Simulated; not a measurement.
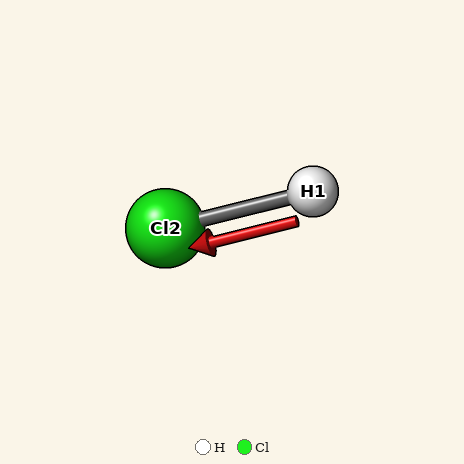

The arrows show one normal mode. Harmonic vibrations computed with RKS PBE0-D4/def2-TZVP at a stationary point of the same level.

What kind of motion is it?

Answer. Mostly Cl–H stretching.

Estimate its harmonic wavenumber.

Answer. 2997 cm⁻¹; it is mode 1 of 1 counted from the lowest.

Cost: the PBE0-D4/def2-TZVP vibrational analysis behind this (2 atoms in its input) took 0.95 s of wall time on 4 threads of Arm Neoverse V2. The host was shared, so the time is rough. The program was a development build.
